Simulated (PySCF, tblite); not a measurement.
# C4H8BClO: geometry, infrared bands and NMR shifts

Aim: predict the infrared bands and NMR shifts of C4H8BClO (`C=C(Cl)BOCC`).

The runs use tblite 0.8.0 and PySCF 2.14.0, with density-fitted response routines of our own; the level of theory stands in each step. All values are computed, except where a source is named. Atoms are numbered from 0 throughout.

**1. The molecule as given**

15 atoms, charge 0, multiplicity 1; geometry from: force field or distance geometry start.

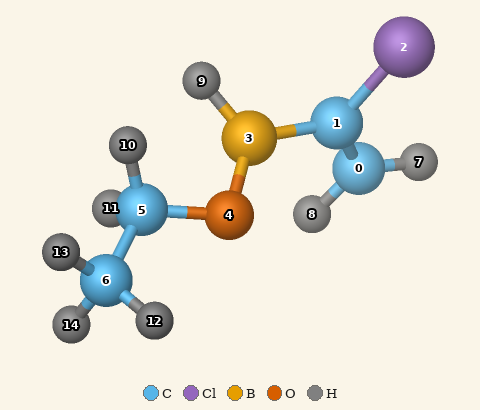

As it starts; carbon blue, chlorine purple, boron amber, oxygen orange, hydrogen grey, atoms numbered.

**2. Optimising the geometry with GFN2-xTB**

The job: settings as JSON, then the geometry in Å.

```
{"job": {"kind": "relax", "xc": "GFN2-xTB", "basis": "xTB"}, "charge": 0, "multiplicity": 1}
C      2.989800    -0.090800     0.375000
C      2.206700     0.849900    -0.185100
Cl     2.751200     2.496500    -0.426100
B      0.775200     0.474900    -0.627500
O     -0.334900     0.236900     0.338200
C     -1.383100    -0.261100    -0.453900
C     -2.627400    -0.568000     0.300600
H      4.000100     0.091600     0.718400
H      2.546400    -1.079700     0.481900
H      0.467200     0.622100    -1.760800
H     -1.543400     0.452300    -1.310900
H     -0.986100    -1.201200    -0.936600
H     -2.669600    -0.146100     1.339600
H     -3.484400    -0.193500    -0.310800
H     -2.712000    -1.675800     0.424700
```

The run is started by

```sh
$ OMP_NUM_THREADS=1 python probes_run.py task.json out
```

The driver reads the jobs from task.json and runs them one after another.

Output:

```text
step      E/eV     max force
  0    -611.14880    4.324
  1    -611.58585    2.444
  2    -611.67674    3.121
  3    -611.77449    0.871
  4    -611.81781    0.458
  5    -611.86056    0.595
  6    -611.88313    0.555
  7    -611.91943    0.561
  8    -611.94950    0.594
  9    -611.98431    0.568
 10    -612.01514    0.533
 11    -612.04273    0.424
 12    -612.06322    0.362
 13    -612.07747    0.316
 14    -612.08888    0.289
 15    -612.09851    0.271
 16    -612.10719    0.236
 17    -612.11697    0.266
 18    -612.12795    0.279
 19    -612.14156    0.317
 20    -612.15882    0.383
 21    -612.17873    0.400
 22    -612.19751    0.319
 23    -612.21095    0.252
 24    -612.21966    0.235
 25    -612.22720    0.229
 26    -612.23458    0.223
 27    -612.24218    0.193
 28    -612.24935    0.405
 29    -612.25591    0.233
 30    -612.26267    0.184
 31    -612.26804    0.097
 32    -612.26932    0.084
 33    -612.27141    0.123
 34    -612.27284    0.130
 35    -612.27500    0.097
 36    -612.27705    0.130
 37    -612.27893    0.116
 38    -612.28050    0.104
 39    -612.28207    0.091
 40    -612.28394    0.099
 41    -612.28608    0.134
 42    -612.28901    0.156
 43    -612.29369    0.185
 44    -612.30093    0.207
 45    -612.30946    0.222
 46    -612.31565    0.193
 47    -612.32022    0.151
 48    -612.32350    0.233
 49    -612.32818    0.205
 50    -612.33149    0.117
 51    -612.33462    0.122
 52    -612.33560    0.121
 53    -612.33791    0.096
 54    -612.33952    0.074
 55    -612.34043    0.088
 56    -612.34111    0.067
 57    -612.34189    0.079
 58    -612.34279    0.065
 59    -612.34334    0.065
 60    -612.34390    0.055
 61    -612.34499    0.077
 62    -612.34580    0.088
 63    -612.34668    0.079
 64    -612.34754    0.075
 65    -612.34881    0.088
 66    -612.35068    0.110
 67    -612.35312    0.124
 68    -612.35525    0.123
 69    -612.35658    0.100
 70    -612.35739    0.079
 71    -612.35767    0.109
 72    -612.35857    0.069
 73    -612.35912    0.063
 74    -612.35992    0.065
 75    -612.36031    0.062
 76    -612.36093    0.062
 77    -612.36163    0.049
 78    -612.36228    0.044
 79    -612.36256    0.048
 80    -612.36280    0.064
 81    -612.36312    0.051
 82    -612.36344    0.045
 83    -612.36366    0.037
 84    -612.36389    0.032
 85    -612.36417    0.035
 86    -612.36440    0.029
 87    -612.36456    0.024
 88    -612.36463    0.019
 89    -612.36467    0.015
 90    -612.36473    0.019
 91    -612.36480    0.023
 92    -612.36487    0.018
 93    -612.36490    0.012
 94    -612.36493    0.012
 95    -612.36495    0.011
 96    -612.36498    0.013
 97    -612.36503    0.016
 98    -612.36510    0.018
 99    -612.36520    0.022
100    -612.36532    0.023
101    -612.36544    0.023
102    -612.36555    0.023
103    -612.36563    0.018
104    -612.36569    0.020
105    -612.36573    0.017
106    -612.36575    0.016
107    -612.36577    0.014
108    -612.36579    0.010
109    -612.36581    0.008
```

The steps of the relaxation: (not every step is listed)

```tsv
step	energy from step 0 (eV)	largest force (eV/Å)
0	0.0000	4.3245
1	-0.4370	2.4443
2	-0.5279	3.1209
3	-0.6257	0.8709
4	-0.6690	0.4576
5	-0.7118	0.5947
6	-0.7343	0.5546
7	-0.7706	0.5608
8	-0.8007	0.5945
17	-0.9682	0.2656
26	-1.0858	0.2232
35	-1.1262	0.0966
44	-1.1521	0.2070
53	-1.1891	0.0959
62	-1.1970	0.0878
71	-1.2089	0.1085
80	-1.2140	0.0645
89	-1.2159	0.0150
98	-1.2163	0.0185
104	-1.2169	0.0199
105	-1.2169	0.0166
106	-1.2169	0.0158
107	-1.2170	0.0137
108	-1.2170	0.0099
109	-1.2170	0.0081
```

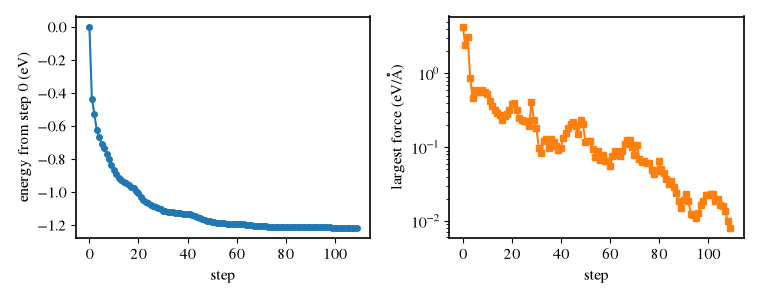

Energy and force, step by step.

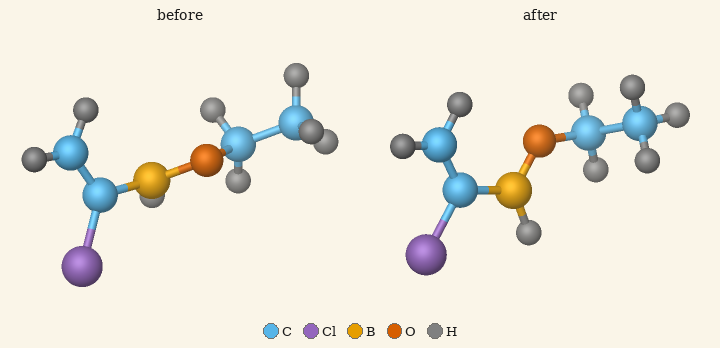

Before and after, at one scale.

Close pairs (by a distance rule), those that changed most:

```tsv
bond	before (Å)	after (Å)	change (Å)
B3–O4	1.490	1.325	-0.165
C5–C6	1.487	1.524	+0.037
C6–H12	1.122	1.087	-0.035
C5–H11	1.129	1.096	-0.033
C6–H14	1.118	1.087	-0.031
C6–H13	1.117	1.086	-0.031
C5–H10	1.127	1.097	-0.029
C1–B3	1.545	1.573	+0.029
```

The end geometry stands in the next job.

**3. Infrared spectrum with GFN2-xTB**

The job: settings as JSON, then the geometry in Å.

```
{"job": {"kind": "ir", "xc": "GFN2-xTB", "basis": "xTB"}, "charge": 0, "multiplicity": 1}
C      2.699885    -0.174760     0.548611
C      2.102911     0.807794    -0.117221
Cl     3.011693     2.266236    -0.403217
B      0.633114     0.772869    -0.676650
O     -0.054836    -0.336623    -0.447660
C     -1.393546    -0.549020    -0.838593
C     -2.312918    -0.493197     0.376203
H      3.710454    -0.111034     0.917442
H      2.157506    -1.085437     0.734145
H      0.186665     1.690687    -1.270303
H     -1.700884     0.200380    -1.578529
H     -1.437913    -1.542667    -1.298630
H     -2.269701     0.494010     0.830099
H     -3.335765    -0.703816     0.076817
H     -2.001080    -1.227432     1.114263
```

Output:

```text
mode    cm-1     km/mol
  1      23.8      0.45
  2      73.4      1.28
  3      94.7      0.20
  4     125.5      0.90
  5     203.8      0.15
  6     273.2      0.50
  7     319.6      5.68
  8     369.6      1.87
  9     413.3      0.56
 10     459.2      0.88
 11     673.4      2.25
 12     693.6      0.80
 13     798.7     61.71
 14     832.4      7.08
 15     892.2     23.95
 16     903.7     39.27
 17     910.1      2.95
 18    1041.7     65.31
 19    1057.1     20.14
 20    1096.3     18.04
 21    1133.8     13.41
 22    1167.0     36.74
 23    1250.9     23.08
 24    1320.7    133.23
 25    1348.3    116.05
 26    1370.5     83.31
 27    1399.9      5.60
 28    1470.6      0.02
 29    1477.3      4.64
 30    1493.1      2.89
 31    1633.9     39.23
 32    2540.4    123.40
 33    2904.4     43.98
 34    2930.3     36.17
 35    3043.1     23.40
 36    3050.1     19.47
 37    3051.9     27.12
 38    3096.6      6.26
 39    3134.0     15.30
```

The strongest bands and the atoms that carry them (share of the mass-weighted mode):

```tsv
cm⁻¹	km/mol	atoms
799	61.7	H9 52 %, B3 32 %
904	39.3	H7 42 %, H8 31 %, C0 23 %
1042	65.3	H9 48 %
1321	133.2	H10 42 %, C5 17 %, B3 13 %, H11 12 %
1348	116.0	B3 28 %, O4 24 %, H11 16 %
1370	83.3	H7 40 %, H8 32 %
2540	123.4	H9 92 %
2904	44.0	H10 86 %
```

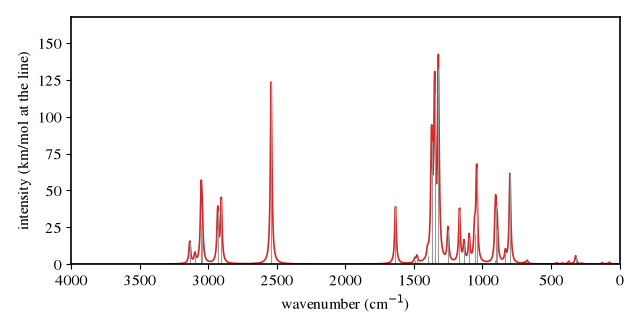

The infrared spectrum from these modes, unscaled. Lines are broadened to a width of 14 cm⁻¹ (Lorentzian).

**4. Nuclear shieldings: PBE0/pcSseg-1**

The job, as its differences from that of step 3:

```diff
@@ -1,2 +1,2 @@
-{"job": {"kind": "ir", "xc": "GFN2-xTB", "basis": "xTB"}, "charge": 0, "multiplicity": 1}
+{"job": {"kind": "nmr", "xc": "PBE0", "basis": "pcSseg-1"}, "charge": 0, "multiplicity": 1}
 C      2.699885    -0.174760     0.548611
```

Level: GIAO PBE0/pcSseg-1 NMR shielding, non-relativistic, gas phase.

Output:

```text
coarse grid: 13104 points
cycle   1  E = -716.9053071645  dE =  7.636e-01  |g| = 5.903e-01  |ddm| = 3.344e+00
cycle   2  E = -716.8202329162  dE =  8.507e-02  |g| = 9.068e-01  |ddm| = 1.090e+00
cycle   3  E = -716.9719207285  dE = -1.517e-01  |g| = 1.172e-01  |ddm| = 7.332e-01
cycle   4  E = -716.9747182766  dE = -2.798e-03  |g| = 2.949e-02  |ddm| = 1.077e-01
cycle   5  E = -716.9748995787  dE = -1.813e-04  |g| = 9.408e-03  |ddm| = 2.687e-02
cycle   6  E = -716.9749181864  dE = -1.861e-05  |g| = 3.208e-03  |ddm| = 9.091e-03
cycle   7  E = -716.9749201557  dE = -1.969e-06  |g| = 1.283e-03  |ddm| = 3.302e-03
final grid: 121976 points
cycle   8  E = -717.0256701639  dE = -3.503e-05  |g| = 1.142e-02  |ddm| = 2.355e-02
cycle   9  E = -717.0256426763  dE =  2.749e-05  |g| = 1.672e-02  |ddm| = 1.713e-02
cycle  10  E = -717.0256958916  dE = -5.322e-05  |g| = 1.786e-03  |ddm| = 1.088e-02
cycle  11  E = -717.0256965453  dE = -6.538e-07  |g| = 3.378e-04  |ddm| = 1.721e-03
cycle  12  E = -717.0256965693  dE = -2.393e-08  |g| = 7.179e-05  |ddm| = 3.152e-04
cycle  13  E = -717.0256965702  dE = -9.375e-10  |g| = 3.223e-05  |ddm| = 8.456e-05
cycle  14  E = -717.0256965704  dE = -2.335e-10  |g| = 1.013e-05  |ddm| = 3.088e-05
converged SCF energy = -717.0256965704

GIAO shielding tensors (ppm)
atom      isotropic    diamagn.    paramagn.     s11        s22        s33       span
  0 C       50.448     254.112    -203.664    -67.726     64.299    154.773    222.499
  1 C       30.907     258.730    -227.823    -83.102     53.273    122.550    205.652
  2 Cl     702.250    1145.297    -443.047    479.329    642.923    984.498    505.170
  3 B       62.050     195.644    -133.594     43.916     53.409     88.826     44.910
  4 O      125.358     399.331    -273.973    -73.238    120.093    329.220    402.458
  5 C      114.802     242.279    -127.477     83.391     94.886    166.129     82.738
  6 C      165.603     248.149     -82.546    147.511    164.148    185.151     37.640
  7 H       25.402      29.378      -3.976     22.197     24.150     29.858      7.661
  8 H       25.188      33.636      -8.448     22.774     23.623     29.167      6.393
  9 H       26.692      31.072      -4.379     24.876     25.884     29.317      4.441
 10 H       27.364      29.497      -2.133     23.346     27.862     30.884      7.538
 11 H       27.179      28.889      -1.711     22.856     27.040     31.640      8.783
 12 H       30.472      30.451       0.022     27.007     29.204     35.205      8.197
 13 H       30.603      27.511       3.092     26.925     27.425     37.460     10.535
 14 H       30.017      30.085      -0.067     26.576     28.349     35.127      8.550
```

Wall time 50 s (1 thread of Arm Neoverse N1, shared host); peak memory 0.74 GiB.

The references, computed at this level on geometries of the same kind, shield at (ppm): 1H TMS 31.72, 13C TMS 186.9, 17O H2O 336.1, 11B BF3·OEt2 100.1, 35Cl HCl 950. Their shielding less the atom's gives the shift. The references are single molecules in the gas phase, so shifts against H2O, NH3, PH3, H3PO4 or CFCl3 are not on the usual liquid scales and can be off by tens of ppm. Atoms listed in one row are averaged.

```tsv
atoms	environment	σ (ppm)	δ (ppm)	δ scaled to CDCl3
C1	fully substituted alkene carbon	30.9	156.0	150.4
C0	terminal =CH2 carbon	50.4	136.5	131.3
C5	sp3 CH2 bonded to O	114.8	72.1	68.5
C6	methyl carbon	165.6	21.3	18.9
H8	hydrogen on a terminal =CH2 carbon	25.19	6.53	6.26
H7	hydrogen on a terminal =CH2 carbon	25.40	6.32	6.06
H9	hydrogen on a boron bonded to C, O	26.69	5.02	–
H10, H11	hydrogen on an sp3 CH2 bonded to O	27.27	4.45	4.30
H12, H13, H14	hydrogen on a methyl carbon	30.36	1.35	1.38
Cl2	chlorine bonded to C	702	248	–
B3	boron bonded to C, O, H	62.1	38.0	–
O4	oxygen bonded to C, B	125.4	210.7	–
```

The scaled column applies a straight-line fit of computed shieldings to shifts measured in CDCl3, with any fitted terms for Cl, Br or S neighbours (root-mean-square error 0.16 ppm for H, 1.9 ppm for C).

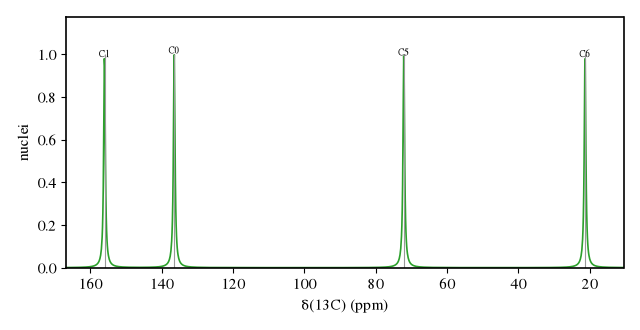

13C lines at the computed shifts, without couplings. Lines are broadened to a width of 0.54 ppm (Lorentzian).

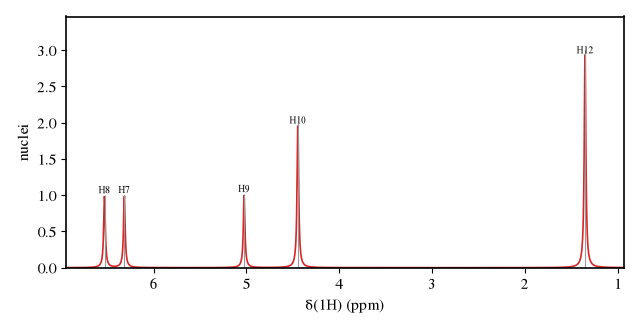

1H lines at the computed shifts, without couplings. Lines are broadened to a width of 0.02 ppm (Lorentzian).

The run also stored atomic charges by several schemes (e):

```tsv
atoms	Mulliken	IAO	Hirshfeld	ESP fit
C0	-0.07	-0.27	-0.09	-0.25
C1	-0.42	-0.13	-0.06	-0.15
Cl2	-0.11	-0.06	-0.06	-0.12
B3	0.54	0.23	0.17	0.45
O4	-0.47	-0.35	-0.14	-0.40
C5	0.03	-0.04	0.02	0.33
C6	-0.30	-0.43	-0.12	-0.33
```

ESP fit charges:

C0 -0.25; C1 -0.15; Cl2 -0.12; B3 0.45; O4 -0.40; C5 0.33; C6 -0.33; H7 0.17; H8 0.14; H9 -0.13; H10 -0.01; H11 0.01; H12 0.10; H13 0.08; H14 0.10

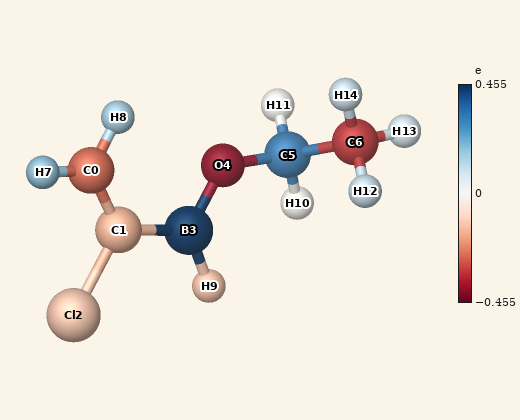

ESP fit charges, as colours on the atoms.

Mayer bond orders: C0–C1 1.92, C1–Cl2 1.03, C1–B3 0.86, B3–O4 1.28, O4–C5 0.85, C5–C6 1.06.

Orbitals, density, ELF and potential are computed afterwards from the orbital file.

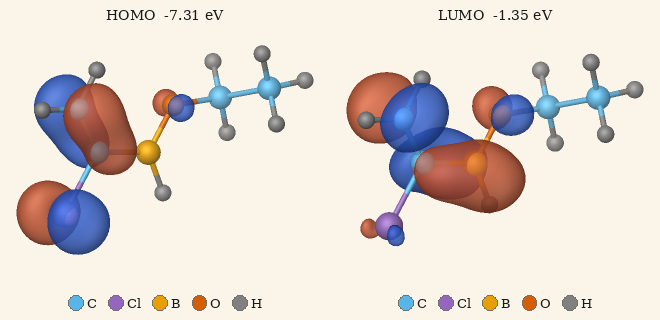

Frontier orbitals at PBE0/pcSseg-1; each surface holds 70 % of the orbital's density, blue and red mark the sign.

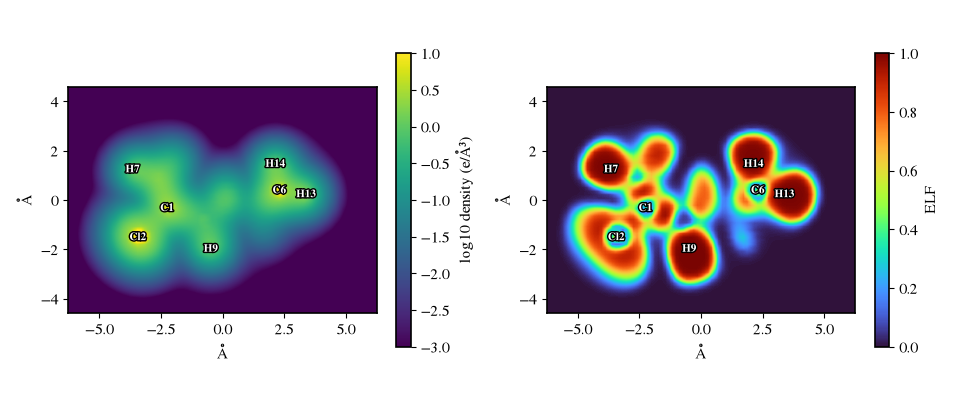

Density (left) and ELF (right) in a plane through or near 7 of the atoms.

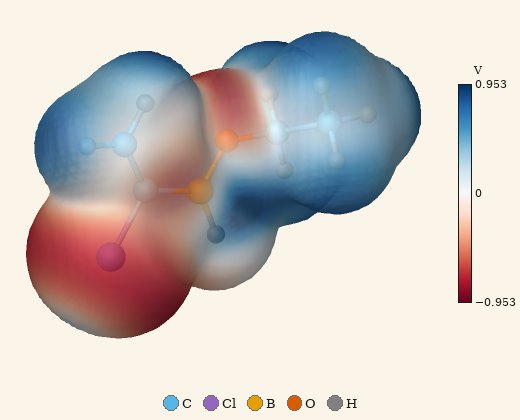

Electrostatic potential on the surface of density 0.002 e/bohr³; red is low, blue high. It runs from -0.80 V near Cl2 to 0.95 V near B3.

**5. Outcome**

| quantity | value |
| --- | --- |
| strongest single infrared mode (GFN2-xTB) | 1321 cm⁻¹, 133 km/mol |
| zero-point energy (GFN2-xTB) | 71.6 kcal/mol |
| 13C shifts against TMS (PBE0/pcSseg-1) | 156.0, 136.5, 72.1, 21.3 ppm |
| 1H shifts against TMS (PBE0/pcSseg-1, means over atoms taken as alike) | 6.53, 6.32, 5.02, 4.45, 1.35 ppm |
| 35Cl shifts against HCl (PBE0/pcSseg-1) | 248 ppm |
| 11B shifts against BF3·OEt2 (PBE0/pcSseg-1) | 38.0 ppm |
| 17O shifts against H2O (PBE0/pcSseg-1) | 210.7 ppm |
| surface potential, least and greatest | -0.80 V and 0.95 V |

What this shows: Over 109 steps the energy fell by 1.217 eV; of the close pairs, B3–O4 changed most, 1.490 to 1.325 Å. All 39 modes are real, so the xTB geometry is a minimum. The strongest single mode, at 1321 cm⁻¹, is spread over several atoms, H10, C5, B3, H11 among them. GFN2-xTB is a fitted tight-binding method: band positions and strengths are rough. Its intensities can rank the bands wrongly. The most deshielded carbon is C1 (fully substituted alkene carbon), at 156.0 ppm: the olefinic region. At PBE0/pcSseg-1: The largest span, 505 ppm, is at Cl2, where the paramagnetic term is -443 ppm. By nearest atom (PBE0/pcSseg-1), the HOMO sits on Cl2 37 %; C0 29 % and the LUMO on B3 29 %; C0 23 %.
